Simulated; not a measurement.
# Run report: LaHg, single-point calculation

- system: LaHg (2 atoms in the cell)
- method: DFT PBE, spin-orbit coupling, plane waves, PAW

It belongs to a series of runs on one base structure; here: volume × 0.96, atoms carried along. Figures and captions count atoms from 1; the log counts them from 0 in places.

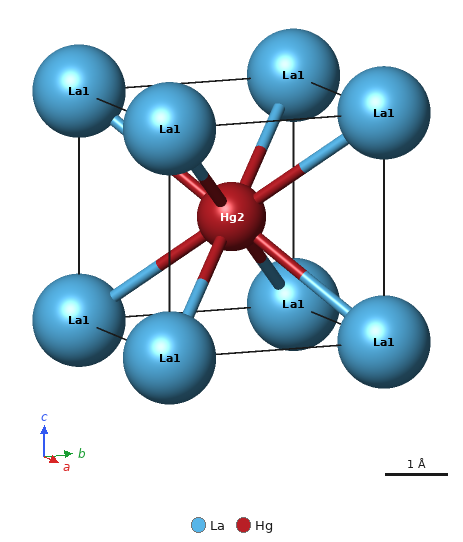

The input geometry (ball-and-stick view of the cell of the calculation, seen slightly off an axis; atoms are numbered from 1 in the order of the input). Near neighbours in the crystal (not all of them lie inside the picture): La has 8 Hg at 3.28 Å; Hg has 8 La at 3.28 Å.

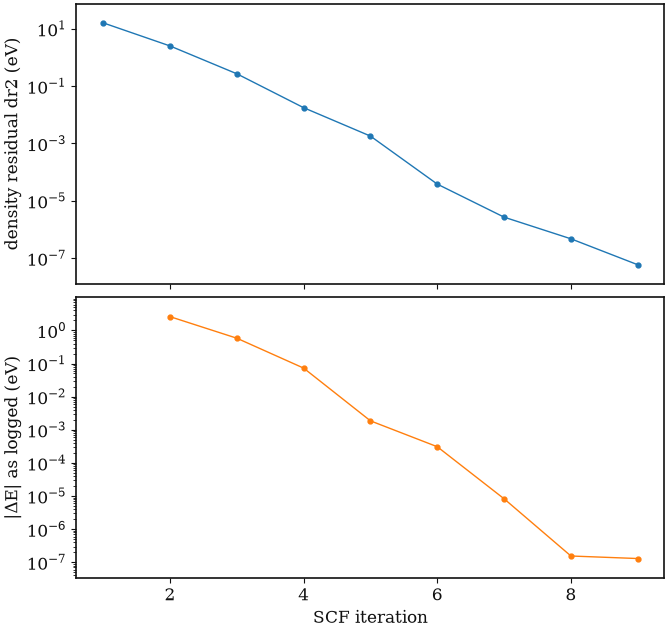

Convergence of the self-consistent field: density residual dr2 and size of the energy change against the SCF iteration. The residual falls at every step.

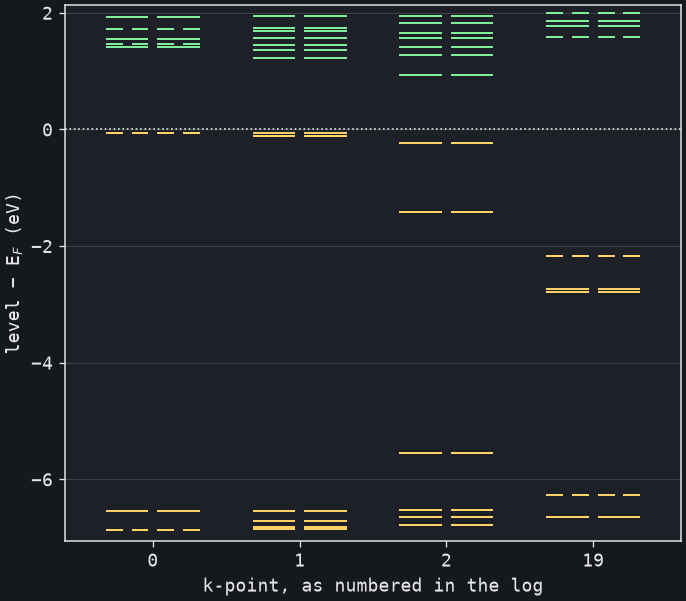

Kohn–Sham levels near the Fermi level (dotted) at the few k-points that the log prints; levels within 0.02 eV of each other stand side by side. The system is metallic on the full mesh.

The input that produced these results follows, with the program's output.

Input:
```yaml
crystal:
  lattice:
    - [3.7851401195, 0.0, 0.0]
    - [0.0, 3.7851401195, 0.0]
    - [0.0, 0.0, 3.7851401195]
  atoms:
    - { symbol: La, position: [0.0, 0.0, 0.0] }
    - { symbol: Hg, position: [0.5, 0.5, 0.5] }
basis:
  ecutwfc: 420
  ecutrho_ratio: 4
kpoints:
  mp_grid: { grid: [6, 6, 6] }
hamiltonian:
  xc: pbe
scf:
  occupations: { method: gaussian, width: 0.05 }
output:
  forces: true
  stress: true
  eigenvalues: true
  populations: true
  hubbard: { sites: [{ species: La, l: f }] }
  topological_invariants: true
magnetization:
  noncollinear: true
  spin_orbit: true
```

Launched with:
```bash
dft run input.yaml --threads 4 --pin off --max-ram 9216MiB --backend cpu --events-out ev --progress --plain --runs-dir out
```

Log:
```
La: projections on atomic orbitals take those of the free atom [Kr 4d10] 4f0 5s2 5p6 5d1 6s2, of charge +0.00 (hamiltonian.pseudopotentials.projection_atoms); the dataset's partial waves leave at most 8.5e-6 of an orbital's norm unspanned inside its sphere
band count auto-derived: 48 (N_el = 31.0; filled up to band 31; 40 without output.topological_invariants, output.pair_interaction, output.eigenstates.de_dk, output.active_space.bands or, under a hybrid functional, output.transmission)
Engine: dft, x86_64-unknown-linux-gnu
Pseudopotentials: kind: paw_fr
Pseudopotential: La, paw_fr, valence charge 11, recommended cutoff 420 eV (normal), La.paw#standard-fr
Pseudopotential: Hg, paw_fr, valence charge 20, recommended cutoff 420 eV (normal), Hg.paw#standard-fr
Functional definition: PBE
  parameter kappa = 0.804
  parameter beta = 0.06672455060314922
  exchange = pbe_x(kappa = kappa, mu = beta*pi^2/3)
  correlation = pbe_c(beta = beta)
non-collinear run that drives no moment, with spin-orbit: no starting moment large enough to seed its density (crystal.atoms[].spin), no starting occupations that ask for one, no magnetisation constraint and no magnetic field, so the semilocal B_xc is pinned to zero
Crystal: 2 atoms, lattice volume = 54.231 Å³
Basis set: ecut = 420 eV, 1045 PW (Γ), exchange–correlation on 54×54×54 points (8 copies of the dense FFT grid, shifted against one another)
Bands: 48, of which v1, the nominal top of the filled ones, is band 31 counted from 1 (30 counted from 0)
Symmetry: 48 space group operations + 48 with time reversal
Magnetic group: BNS 221.93 (UNI 1595), of the structure as read, at distance tolerance 3.8e-5 Å
k-points: 20 of 216
Projection manifold: j_resolved (fully-relativistic pseudo-atomic orbitals)
Non-local potential: La, projectors of the file, l = 0: 3, l = 1: 4, l = 2: 4, l = 3: 6
Non-local potential: Hg, projectors of the file, l = 0: 3, l = 1: 4, l = 2: 4, l = 3: 2
PAW form: soft (Blöchl's): semilocal exchange-correlation on the pseudo side does not see the compensation charge
PAW one-centre angular grid: La, 590 points (default); XC on 64 Gauss nodes
PAW one-centre angular grid: Hg, 590 points (default); XC on 64 Gauss nodes
Initial density: superposition of atomic densities (chi_scale 0.1, normalization cell, long waves kept (reshape's long-wave potential 0.00 eV rms))
Initial wavefunctions: pseudopotential atomic-orbital guess
Functional: x = pbe(κ = 0.804, μ = 0.2195149727645171), c = pbe(β = 0.06672455060314922)
SCF iter   1: F=—  HF=-20113.765638 eV  |F-HF|=—  |Δ(HF+E_count)|=         —  Δρ=1.21e-1  dr2=1.60e1  dr2_m=0.00e0 (ungated)  ethr=3.10e-3  |M|=0.00e0 ∫|m|=0.00e0 μB  |m|>n=0.0e0 m-floor=0.0e0 τ_xc=0.0e0  β_m=0.30  ⟨swp⟩=5.2  Hψ=2072  notcnv=0
preconditioner: auto → Resta (q_TF=auto, 2.485 Å⁻¹)  ε∞=9.0  [insulator: Δε(μ)=0.059 eV  Ē_g=8.168 eV  σ=0.050 eV  W_gap=0.58  n_scr=18 (ndim 8)  ℏωp=23.1 eV  f_vac=0.000  D(μ)=3.22/eV (n_scr^D=26)  ε∞_Penn≈9.0]
spin=Noncollinear: Resta preconditioning applied to the charge; magnetization (m_x, m_y, m_z) channels mix plain (no charge-response kernel on spin).
SCF iter   2: F=—  HF=-20111.164616 eV  |F-HF|=—  |Δ(HF+E_count)|=    2.60e0  Δρ=4.60e-2  dr2=2.51e0  dr2_m=0.00e0 (ungated)  ethr=3.10e-3  |M|=0.00e0 ∫|m|=0.00e0 μB  |m|>n=0.0e0 m-floor=0.0e0 τ_xc=0.0e0  β_m=0.38  ⟨swp⟩=3.0  Hψ=1035  notcnv=0  defer=186
preconditioner: auto → Kerker (q_TF=auto, 2.485 Å⁻¹)  [metal: Δε(μ)=0.034 eV  Ē_g=9.629 eV  σ=0.050 eV  W_gap=0.35  n_scr=18 (ndim 8)  ℏωp=23.1 eV  f_vac=0.000  D(μ)=5.80/eV (n_scr^D=80)]
spin=Noncollinear: Kerker preconditioning applied to the charge; magnetization (m_x, m_y, m_z) channels mix plain (no charge-response kernel on spin).
SCF iter   3: F=—  HF=-20110.583838 eV  |F-HF|=—  |Δ(HF+E_count)|=   5.81e-1  Δρ=1.73e-2  dr2=2.69e-1  dr2_m=0.00e0 (ungated)  ethr=3.10e-3  |M|=0.00e0 ∫|m|=0.00e0 μB  |m|>n=0.0e0 m-floor=0.0e0 τ_xc=0.0e0  β_m=0.51  ⟨swp⟩=2.8  Hψ=817  notcnv=0  defer=180
SCF iter   4: F=—  HF=-20110.511182 eV  |F-HF|=—  |Δ(HF+E_count)|=   7.27e-2  Δρ=7.20e-3  dr2=1.77e-2  dr2_m=0.00e0 (ungated)  ethr=8.68e-4  |M|=0.00e0 ∫|m|=0.00e0 μB  |m|>n=0.0e0 m-floor=0.0e0 τ_xc=0.0e0  β_m=0.64  ⟨swp⟩=3.0  Hψ=795  notcnv=0  defer=192
SCF iter   5: F=—  HF=-20110.509318 eV  |F-HF|=—  |Δ(HF+E_count)|=   1.86e-3  Δρ=1.84e-3  dr2=1.81e-3  dr2_m=0.00e0 (ungated)  ethr=5.71e-5  |M|=0.00e0 ∫|m|=0.00e0 μB  |m|>n=0.0e0 m-floor=0.0e0 τ_xc=0.0e0  β_m=0.81  ⟨swp⟩=2.0  Hψ=766  notcnv=0  defer=192
SCF iter   6: F=—  HF=-20110.509010 eV  |F-HF|=—  |Δ(HF+E_count)|=   3.08e-4  Δρ=2.90e-4  dr2=3.84e-5  dr2_m=0.00e0 (ungated)  ethr=5.84e-6  |M|=0.00e0 ∫|m|=0.00e0 μB  |m|>n=0.0e0 m-floor=0.0e0 τ_xc=0.0e0  β_m=0.90  ⟨swp⟩=2.0  Hψ=646  notcnv=0  defer=192
SCF iter   7: F=—  HF=-20110.509018 eV  |F-HF|=—  |Δ(HF+E_count)|=   8.26e-6  Δρ=5.46e-5  dr2=2.71e-6  dr2_m=0.00e0 (ungated)  ethr=1.24e-7  |M|=0.00e0 ∫|m|=0.00e0 μB  |m|>n=0.0e0 m-floor=0.0e0 τ_xc=0.0e0  β_m=0.95  ⟨swp⟩=2.4  Hψ=780  notcnv=0  defer=192
SCF iter   8: F=—  HF=-20110.509018 eV  |F-HF|=—  |Δ(HF+E_count)|=   1.55e-7  Δρ=2.55e-5  dr2=4.77e-7  dr2_m=0.00e0 (ungated)  ethr=8.73e-9  |M|=0.00e0 ∫|m|=0.00e0 μB  |m|>n=0.0e0 m-floor=0.0e0 τ_xc=0.0e0  β_m=0.98  ⟨swp⟩=2.5  Hψ=635  notcnv=0  defer=192
SCF iter   9: F=-20110.509018 eV  HF=-20110.509018 eV  |F-HF|=5.50e-8  |Δ(HF+E_count)|=   1.30e-7  Δρ=8.73e-6  dr2=5.95e-8  dr2_m=0.00e0 (ungated)  ethr=3.23e-10  |M|=0.00e0 ∫|m|=0.00e0 μB  |m|>n=0.0e0 m-floor=0.0e0 τ_xc=0.0e0  ⟨swp⟩=11.4  Hψ=2611  notcnv=0
Converged-ψ floor refinement (derivative, response, wavefunction or occupation consumer): ⟨swp⟩=6.0  Hψ=3699  notcnv=0
SCF 1 converged in 9 iterations: F = -20110.509018 eV  dr2 = 5.95e-8
  greatest PAW one-centre occupation: 1.000 electrons in one spin orbital (limit 2), on the Hg atom at site 1 (counted from 0), in its partial waves of l = 0
SCF converged after 9 iterations
Magnetization: |M| = 0.0000 μB,  M = (+0.0000, +0.0000, +0.0000) μB
Absolute magnetization: 0.0000 μB (∫|m|)
  site 0: m = (+0.0000, +0.0000, +0.0000) μB, |m| = 0.0000 μB  (R = 1.35 Å)
  site 1: m = (+0.0000, +0.0000, +0.0000) μB, |m| = 0.0000 μB  (R = 1.35 Å)
Free energy (F): -20110.509018 eV
Harris-Foulkes:  -20110.509018 eV  (|F-HF|=5.50e-8)
Internal energy: -20110.506866 eV  (E = F + TS)
E sigma→0 (E₀):  -20110.507942 eV
Entropy (-TS):   -0.002152 eV (-1.076 meV/atom)
Fermi energy:    14.667829 eV
--- Per-component energies (eV) ---
  E_band       = -420.219850
  E_kinetic    = 799.494912
  E_local      = -3180.114250  (includes V_loc(G=0)·N_el)
  E_nonlocal   = 149.573897
  E_hartree    = 1360.462339
  E_xc         = -362.563582
  E_vxc        = -413.657085  (∫ρ·V_xc dr)
  E_paw        = -15394.404425  (= ΣΔE_a)
  E_vpaw       = -496.451334  (= ΣTr[D̂ρ^β])
  E_aug_tail   = 0.000874  (compensation charges beyond the density's cutoff)
  E_ewald      = -3482.956631
  E_smearing   = -0.002152  (= −TS)
  E_closure    = 0.000000  (closes the sum)
  Σ components = -20110.509018   (vs F -20110.509018, Δ=0.00e0)
--- Forces (eV/Å), atoms counted from 1 ---
  atom   1  La     0.00000000     0.00000000     0.00000000
  atom   2  Hg    -0.00000000    -0.00000000     0.00000000
  max |Σ_I F_I| component: 1.05e-30 eV/Å
--- Stress (GPa, compression-positive) ---
        5.766795      -0.000000       0.000000
        0.000000       5.766795       0.000000
        0.000000       0.000000       5.766795
  P = ⅓ Tr σ = 5.7668 GPa (57.668 kbar)
--- Band table (eV; the first three rows and the last of 20) ---
  k-point 0: bands = ["-100.5745", "-100.5745", "-62.6355", "-62.6355", "-44.3427", "-44.3427", "-44.3427", "-44.3427", "-18.3528", "-18.3528", "-3.5306", "-3.5306", "-1.0399", "-1.0399", "-1.0399", "-1.0399", "6.1087", "6.1087", "6.1087", "6.1087", "7.4688", "7.4688", "7.7933", "7.7933", "7.7933", "7.7933", "8.1244", "8.1244", "14.6045", "14.6045", "14.6045", "14.6045", "16.0780", "16.0780", "16.1242", "16.1242", "16.1242", "16.1242", "16.2129", "16.2129", "16.3898", "16.3898", "16.3898", "16.3898", "16.5975", "16.5975", "19.0817", "19.0817"]
  k-point 1: bands = ["-100.5745", "-100.5745", "-62.6356", "-62.6356", "-44.3431", "-44.3431", "-44.3426", "-44.3426", "-18.3367", "-18.3367", "-3.5833", "-3.5833", "-1.2035", "-1.2035", "-1.0279", "-1.0279", "6.1259", "6.1259", "6.1782", "6.1782", "7.8199", "7.8199", "7.8502", "7.8502", "7.9437", "7.9437", "8.1292", "8.1292", "14.5513", "14.5513", "14.6097", "14.6097", "15.8877", "15.8877", "16.0216", "16.0216", "16.1128", "16.1128", "16.2341", "16.2341", "16.3606", "16.3606", "16.4071", "16.4071", "16.6059", "16.6059", "17.6304", "17.6304"]
  k-point 2: bands = ["-100.5745", "-100.5745", "-62.6356", "-62.6356", "-44.3440", "-44.3440", "-44.3426", "-44.3426", "-18.3041", "-18.3041", "-3.7063", "-3.7063", "-1.4729", "-1.4729", "-1.0038", "-1.0038", "6.1607", "6.1607", "6.2989", "6.2989", "7.8760", "7.8760", "8.0129", "8.0129", "8.1425", "8.1425", "9.1212", "9.1212", "13.2535", "13.2535", "14.4389", "14.4389", "15.6058", "15.6058", "15.9489", "15.9489", "16.0818", "16.0818", "16.2384", "16.2384", "16.3121", "16.3121", "16.4915", "16.4915", "16.6170", "16.6170", "16.8533", "16.8533"]
  k-point 19: bands = ["-100.5745", "-100.5745", "-62.6360", "-62.6360", "-44.3450", "-44.3450", "-44.3450", "-44.3450", "-18.1709", "-18.1709", "-3.9780", "-3.9780", "-1.6831", "-1.6831", "-1.6831", "-1.6831", "6.4392", "6.4392", "6.4392", "6.4392", "8.0120", "8.0120", "8.3961", "8.3961", "8.3961", "8.3961", "11.8812", "11.8812", "11.9280", "11.9280", "12.4939", "12.4939", "12.4939", "12.4939", "16.2538", "16.2538", "16.2538", "16.2538", "16.4393", "16.4393", "16.5311", "16.5311", "16.6658", "16.6658", "16.6658", "16.6658", "17.1414", "17.1414"]
--- Löwdin populations: 2 sites ---
  site symbol       q [e]
     0     La     11.6499
     1     Hg     19.0333
  spilling = 0.010220 (of n_electrons = 31.000000)
--- Occupation matrices: 1 shell (Löwdin-built; ε = 2.00e-2, provisional) ---
  La0 f_4F: site group Oh (m-3m)
  La0 f_4F spinor Tr n = 0.1944  λ = 0.007 0.007 0.007 0.007 0.007 0.007 0.015 0.015 0.020 0.020 0.020 0.020 0.022 0.022  [14× z3 0.14 (T1u 0.43) G3/2u(0.57)]
  Tr n, λ and their labels are of the run-group-symmetrised matrices; stabiliser: 96 of 96 elements of G0×{1,Θ} (closed), max defect 1.2e-16 at τ = 4.2e-3
--- Topological invariants of the lowest 31 bands, as many as the electrons (of this functional, at the state reached) ---
  no Z2 indices: the filled and the empty bands touch
  bands 31 and 32 are not found separated in these cells of the mesh, within one of each symmetry-equivalent set of those that the search began with, neighbours on one line: 10
    smallest gap kept 0 eV, known to 1.1e-3 eV, at k = (0.3333, 0.3333, 0.3333) in reciprocal vectors, cells: 10
  smallest direct gap kept (no minimum is searched for): 0 eV, known to 1.1e-3 eV, at k = (0.0000, 0.0000, 0.0000) in reciprocal vectors
  plane       ν
  k1 = 0      –   in a cell that reaches it, or an image of one, bands 31 and 32 touch: smallest gap kept 0 eV, known to 1.1e-3 eV, at k = (0.0000, 0.0000, 0.0000) in reciprocal vectors
  k1 = 1/2    –   in a cell that reaches it, or an image of one, bands 31 and 32 touch: smallest gap kept 0 eV, known to 1.1e-3 eV, at k = (0.0000, 0.0000, 0.3333) in reciprocal vectors
  k2 = 0      –   in a cell that reaches it, or an image of one, bands 31 and 32 touch: smallest gap kept 0 eV, known to 1.1e-3 eV, at k = (0.0000, 0.0000, 0.0000) in reciprocal vectors
  k2 = 1/2    –   in a cell that reaches it, or an image of one, bands 31 and 32 touch: smallest gap kept 0 eV, known to 1.1e-3 eV, at k = (0.0000, 0.0000, 0.3333) in reciprocal vectors
  k3 = 0      –   in a cell that reaches it, or an image of one, bands 31 and 32 touch: smallest gap kept 0 eV, known to 1.1e-3 eV, at k = (0.0000, 0.0000, 0.0000) in reciprocal vectors
  k3 = 1/2    –   in a cell that reaches it, or an image of one, bands 31 and 32 touch: smallest gap kept 0 eV, known to 1.1e-3 eV, at k = (0.0000, 0.0000, 0.3333) in reciprocal vectors
```

Key numbers:

| quantity | value |
| --- | --- |
| outcome | converged |
| space group (tolerance 0.01 Å) | Pm-3m (221) |
| electrons treated | 31 |
| free energy | −20110.5090 eV |
| Fermi energy | 14.668 eV |
| gap on the k-point mesh | none (metallic) |
| net moment of the cell | 0.00 μB |
| integrated absolute moment | 0.00 μB |
| pressure | 5.77 GPa |
| largest force (length of the vector) | under 0.001 eV/Å |
| hardware | 4 threads of AMD EPYC (Zen 5), 32 GiB of memory available, shared host |
| wall time | 1.5 s (CPU time 5 s) |
| peak memory | 0.7 GiB |

Remarks:

The cell is under a pressure of 5.8 GPa at this level, so it is not at its equilibrium volume.
